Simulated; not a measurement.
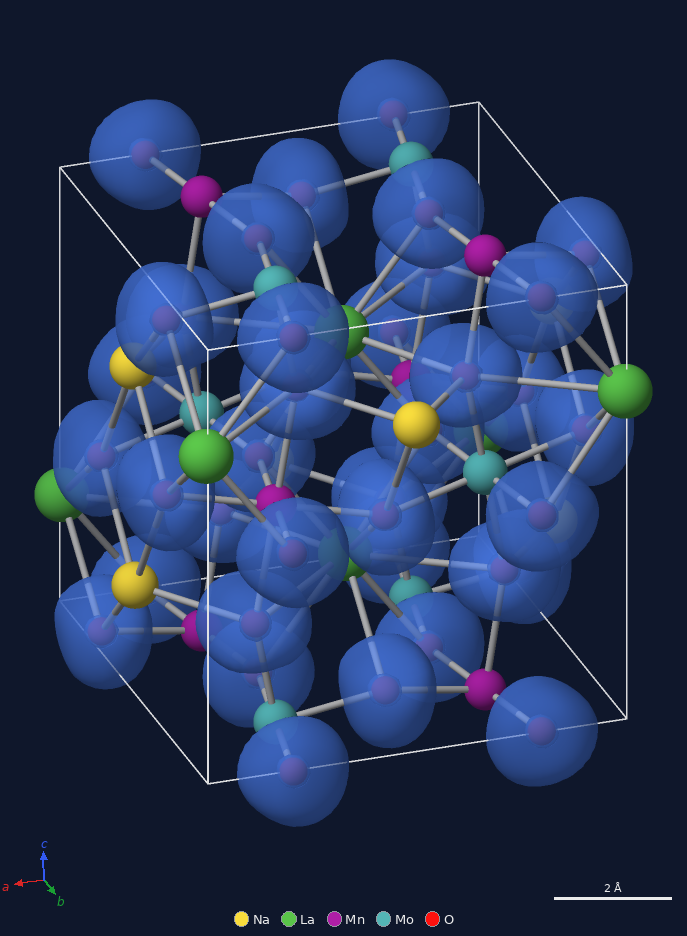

The picture shows: NaLaMnMoO$_{6}$. Isosurface of the electron localisation function at 0.6 (blue), seen at an oblique angle. Only the valence region is drawn (cores and ρ < 0.01 e/Å³ removed). Sticks mark near contacts.

Space group C2/c (the run itself found P-1); a generated structure, not necessarily the stable one; spin-polarised.

Level of theory: DFT PBE, scalar-relativistic, plane waves, PAW.

Core electrons are frozen (PAW), and the valence fields are smoothed inside the atomic spheres.

```cif
data_structure
_symmetry_space_group_name_H-M 'P 1'
_symmetry_Int_Tables_number 1
_cell_length_a 7.5901
_cell_length_b 7.6976
_cell_length_c 8.2208
_cell_angle_alpha 90.004
_cell_angle_beta 90.320
_cell_angle_gamma 89.999
_cell_volume 480.30
loop_
_atom_site_label
_atom_site_type_symbol
_atom_site_fract_x
_atom_site_fract_y
_atom_site_fract_z
_atom_site_occupancy
Na1 Na 0.50000 0.99381 0.75000 1
Na2 Na 0.00000 0.49381 0.75000 1
Na3 Na 0.99966 0.50653 0.25002 1
Na4 Na 0.49966 0.00653 0.25002 1
La1 La 0.99996 0.98797 0.75002 1
La2 La 0.49996 0.48797 0.75002 1
La3 La 0.49970 0.51237 0.25000 1
La4 La 0.99970 0.01237 0.25000 1
Mn1 Mn 0.74983 0.75017 0.50001 1
Mn2 Mn 0.24983 0.25017 0.50001 1
Mn3 Mn 0.24983 0.75017 0.00001 1
Mn4 Mn 0.74983 0.25017 0.00001 1
Mo1 Mo 0.24983 0.75017 0.50001 1
Mo2 Mo 0.74983 0.25017 0.50001 1
Mo3 Mo 0.74983 0.75017 0.00001 1
Mo4 Mo 0.24983 0.25017 0.00001 1
O1 O 0.29731 0.75491 0.73247 1
O2 O 0.79731 0.25491 0.73247 1
O3 O 0.20235 0.74543 0.26756 1
O4 O 0.70235 0.24543 0.26756 1
O5 O 0.99927 0.71952 0.54831 1
O6 O 0.49927 0.21952 0.54831 1
O7 O 0.50039 0.78082 0.45172 1
O8 O 0.00039 0.28082 0.45172 1
O9 O 0.79684 0.99809 0.49953 1
O10 O 0.29684 0.49809 0.49953 1
O11 O 0.70283 0.50224 0.50049 1
O12 O 0.20283 0.00224 0.50049 1
O13 O 0.79745 0.74603 0.23249 1
O14 O 0.29745 0.24603 0.23249 1
O15 O 0.70221 0.75431 0.76753 1
O16 O 0.20221 0.25431 0.76753 1
O17 O 0.29678 0.50225 0.99903 1
O18 O 0.79678 0.00225 0.99903 1
O19 O 0.20288 0.99809 0.00099 1
O20 O 0.70288 0.49809 0.00099 1
O21 O 0.00039 0.71954 0.95170 1
O22 O 0.50039 0.21954 0.95170 1
O23 O 0.49927 0.78080 0.04832 1
O24 O 0.99927 0.28080 0.04832 1
```

Question: Identify the bonds, lone pairs and shells in this picture.

Answer: At this value the surface marks out 24 regions wrapped around O (the valence shell of each), counted in one cell of 40 atoms. Any copies at cell faces, edges or corners count once. Along the contacts the grid gives the following. Mn–O (1.94 Å): the ELF peaks at about 0.80 in the valence shell of O, 0.6 Å from its nucleus, and is about 0.20 at the midpoint: no shared electron pair shows on this line. Mo–O (1.94 Å): the ELF peaks at about 0.80 in the valence shell of O, 0.6 Å from its nucleus, and drops to about 0.25 between the two atoms (no localised pair shows between them).

Question: Which magnetic arrangement did the calculation end in?

Answer: Parallel moments (a ferromagnetic arrangement) in this solution; site moments Mn: +3.0 μB (×4) in one cell of 40 atoms, with smaller moments on Mo (up to −0.18 μB) and O (up to +0.05 μB).

Run time: the PBE single point behind this (20 atoms in its input) needed 15 min (wall time) on one thread of Intel Xeon 6975P-C (Granite Rapids), with a peak memory of 2.3 GiB. Launch command: `dft run input.yaml --threads 1 --pin off --max-ram 2816MiB --backend cpu --events-out ev --progress --plain --runs-dir out`. The host was shared, and the program was a development build.
